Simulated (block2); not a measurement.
# C2H3B− (SMILES [BH2-]C#C): DMRG/STO-3G (functionals set, moving atoms (1, 2, 3, 4, 5))

We compute an energy scan of C2H3B−. The job is set up through a Python script.

Program for the calculation: block2 0.5.4.

## (1) The structure to begin with

C2H3B−: 6 atoms, total charge -1, spin state doublet. As SMILES, `[BH2-]C#C`. Geometry: relaxed at GFN2-xTB.

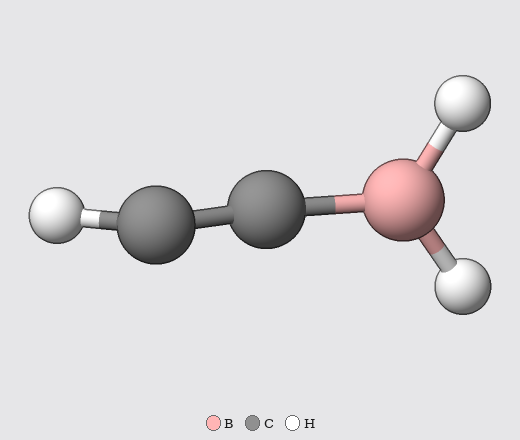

Viewed from a chosen angle; boron pink, carbon grey, hydrogen white.

## (2) An energy scan at DMRG/STO-3G (functionals set, moving atoms (1, 2, 3, 4, 5))

The input, curve.py:

```python
import numpy as np
from pyscf import cc, dft, gto, mcscf, mp, scf
from pyblock2._pyscf.ao2mo import integrals as itg
from pyblock2.driver.core import DMRGDriver, SymmetryTypes

symbols = ["B", "C", "C", "H", "H", "H"]
xyz = np.array([
    [-0.791940, 0.490860, -0.562860],
    [0.278910, -0.170930, 0.184940],
    [1.317630, -0.705910, 0.621920],
    [-1.626060, -0.143190, -1.186300],
    [-0.929720, 1.701840, -0.551890],
    [1.751180, -1.172680, 1.494200],
])
i, j, moving = 5, 2, [0, 1, 2, 3, 4]
u = (xyz[j] - xyz[i]) / np.linalg.norm(xyz[j] - xyz[i])
r0 = np.linalg.norm(xyz[j] - xyz[i])
functionals = {"M06-L": "m06l", "revPBE": "revpbe", "B3LYP": "b3lyp"}

def stable(mf, dm=None):
    for _ in range(4):
        mf.kernel(dm)
        if not mf.converged:
            mf = mf.newton().run(mf.mo_coeff, mf.mo_occ).undo_soscf()
        mo, _, ok, _ = mf.stability(return_status=True)
        if ok:
            break
        dm = mf.make_rdm1(mo, mf.mo_occ)
    return mf

def value(obj):
    return obj.e_tot if obj.converged else float("nan")

def exact(mf):
    ncas, n_elec, spin, ecore, h1e, g2e, orb_sym = itg.get_rhf_integrals(mf, ncore=3, ncas=15, pg_symm=False, g2e_symm=1)
    driver = DMRGDriver(scratch="./tmp", symm_type=SymmetryTypes.SU2, stack_mem=1500 << 20, n_threads=1)
    idx = driver.orbital_reordering(h1e, g2e)
    driver.initialize_system(n_sites=ncas, n_elec=n_elec, spin=spin)
    mpo = driver.get_qc_mpo(h1e=h1e, g2e=g2e, ecore=ecore, reorder=idx, iprint=0)
    ket = driver.get_random_mps(tag="GS", bond_dim=100)
    e = driver.dmrg(mpo, ket, n_sweeps=16, tol=1e-6, bond_dims=[100] * 3 + [100] * 3 + [200] * 4, noises=[1e-4] * 4 + [1e-5] * 4 + [0], thrds=[1e-8] * 10, iprint=0)
    return e, driver.get_dmrg_results()[1][-1]

cols = ["ROHF", "UHF", "UMP2", "UCCSD", "UCCSD(T)", "M06-L", "revPBE", "B3LYP", "DMRG"]
rows, s2, dw = [], [], []
dm_r = None
distances = [1.0801, 1.1882, 1.4042, 1.7282, 1.9443, 2.1603, 2.7004, 3.7805]
for r in distances:
    x = xyz.copy()
    x[moving] += (r - r0) * u
    mol = gto.M(atom=list(zip(symbols, x)), basis="sto-3g", charge=-1, spin=1, verbose=0)
    rhf = scf.ROHF(mol).set(conv_tol=1e-10, max_cycle=200)
    rhf.kernel(dm_r)
    if not rhf.converged:
        rhf = rhf.newton().run(rhf.mo_coeff, rhf.mo_occ)
    dm_r = rhf.make_rdm1()
    uhf = stable(scf.UHF(mol).set(conv_tol=1e-9, max_cycle=200))
    e = [value(rhf), value(uhf)]
    for ref in (uhf,):
        c = cc.CCSD(ref, frozen=3).set(max_cycle=120).run()
        e += [mp.MP2(ref, frozen=3).run().e_tot, value(c), c.e_tot + c.ccsd_t() if c.converged else float("nan")]
    for xc in functionals.values():
        e.append(value(stable(dft.UKS(mol, xc=xc).set(conv_tol=1e-8, max_cycle=80), uhf.make_rdm1())))
    e_ref, w = exact(rhf)
    rows.append(e + [e_ref])
    s2.append(uhf.spin_square()[0])
    dw.append(w)
    print(f"r = {r:.4f} A  " + "  ".join(f"{k} {v:.6f}" for k, v in zip(cols, rows[-1])) + f"  <S^2>(UHF) {s2[-1]:.3f}" + f"  DW {w:.1e}", flush=True)
rows = np.array(rows)
print("\nenergies relative to r = 1.0801 A, kcal/mol")
print("r/A    " + "".join(f"{k:>10s}" for k in cols))
for r, row in zip(distances, rows):
    print(f"{r:<7.3f}" + "".join(f"{v:10.2f}" for v in (row - rows[0]) * 627.509474))
```

Started as:

```console
$ python curve.py
```

The log of the run:

```text
r = 1.0801 A  ROHF -100.640161  UHF -100.665262  UMP2 -100.799392  UCCSD -100.858274  UCCSD(T) -100.860618  M06-L -101.353751  revPBE -101.374052  B3LYP -101.393006  DMRG -100.862201  <S^2>(UHF) 1.153  DW 2.7e-05
r = 1.1882 A  ROHF -100.630225  UHF -100.655934  UMP2 -100.792645  UCCSD -100.853094  UCCSD(T) -100.855587  M06-L -101.348199  revPBE -101.369753  B3LYP -101.387352  DMRG -100.857259  <S^2>(UHF) 1.158  DW 3.3e-05
r = 1.4042 A  ROHF -100.582429  UHF -100.608977  UMP2 -100.752690  UCCSD -100.816959  UCCSD(T) -100.820031  M06-L -101.312733  revPBE -101.338061  B3LYP -101.352524  DMRG -100.821881  <S^2>(UHF) 1.165  DW 4.1e-05
r = 1.7282 A  ROHF -100.526388  UHF -100.540756  UMP2 -100.703692  UCCSD -100.754055  UCCSD(T) -100.760997  M06-L -101.257640  revPBE -101.286776  B3LYP -101.298022  DMRG -100.763595  <S^2>(UHF) 0.978  DW 1.8e-05
r = 1.9443 A  ROHF -100.528930  UHF -100.533374  UMP2 -100.701922  UCCSD -100.732335  UCCSD(T) -100.739540  M06-L -101.236710  revPBE -101.264586  B3LYP -101.278146  DMRG -100.742921  <S^2>(UHF) 0.852  DW 3.0e-05
r = 2.1603 A  ROHF -100.530404  UHF -100.531668  UMP2 -100.702379  UCCSD -100.726292  UCCSD(T) -100.733131  M06-L -101.225589  revPBE -101.252112  B3LYP -101.268151  DMRG -100.735361  <S^2>(UHF) 0.787  DW 3.2e-05
r = 2.7004 A  ROHF -100.530383  UHF -100.530418  UMP2 -100.700719  UCCSD -100.722351  UCCSD(T) -100.729182  M06-L -101.211402  revPBE -101.238449  B3LYP -101.254685  DMRG -100.731035  <S^2>(UHF) 0.751  DW 2.4e-05
r = 3.7805 A  ROHF -100.529832  UHF -100.529832  UMP2 -100.699507  UCCSD -100.721167  UCCSD(T) -100.728014  M06-L -101.210267  revPBE -101.228843  B3LYP -101.246089  DMRG -100.729853  <S^2>(UHF) 0.750  DW 2.4e-05

energies relative to r = 1.0801 A, kcal/mol
r/A          ROHF       UHF      UMP2     UCCSD  UCCSD(T)     M06-L    revPBE     B3LYP      DMRG
1.080        0.00      0.00      0.00      0.00      0.00      0.00      0.00      0.00      0.00
1.188        6.24      5.85      4.23      3.25      3.16      3.48      2.70      3.55      3.10
1.404       36.23     35.32     29.31     25.93     25.47     25.74     22.58     25.40     25.30
1.728       71.39     78.13     60.05     65.40     62.51     60.31     54.77     59.60     61.88
1.944       69.80     82.76     61.16     79.03     75.98     73.44     68.69     72.08     74.85
2.160       68.87     83.83     60.88     82.82     80.00     80.42     76.52     78.35     79.59
2.700       68.89     84.62     61.92     85.29     82.48     89.33     85.09     86.80     82.31
3.780       69.23     84.98     62.68     86.04     83.21     90.04     91.12     92.19     83.05
```

Run time: 27 min. Hardware: 1 thread of Intel Xeon at 2.50GHz (Skylake/Cascade Lake), shared host; peak memory 0.68 GiB.

Energies in eV from each method's first point:

```
distance (Å)  ROHF   UHF  UMP2  UCCSD  UCCSD(T)  M06-L  revPBE  B3LYP  DMRG
       1.080  0.00  0.00  0.00   0.00      0.00   0.00    0.00   0.00  0.00
       1.188  0.27  0.25  0.18   0.14      0.14   0.15    0.12   0.15  0.13
       1.404  1.57  1.53  1.27   1.12      1.10   1.12    0.98   1.10  1.10
       1.728  3.10  3.39  2.60   2.84      2.71   2.62    2.37   2.58  2.68
       1.944  3.03  3.59  2.65   3.43      3.29   3.18    2.98   3.13  3.25
       2.160  2.99  3.64  2.64   3.59      3.47   3.49    3.32   3.40  3.45
       2.700  2.99  3.67  2.69   3.70      3.58   3.87    3.69   3.76  3.57
       3.780  3.00  3.69  2.72   3.73      3.61   3.90    3.95   4.00  3.60
```

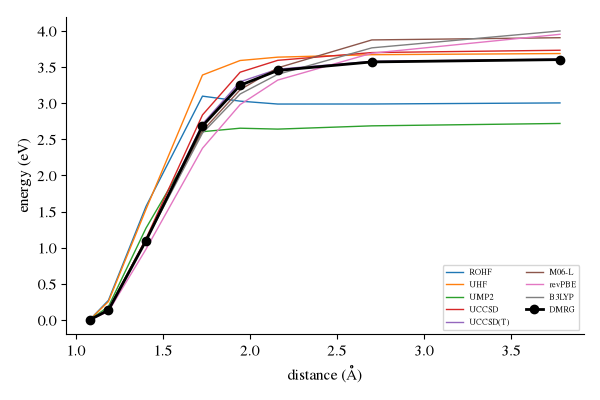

The curves of all methods.
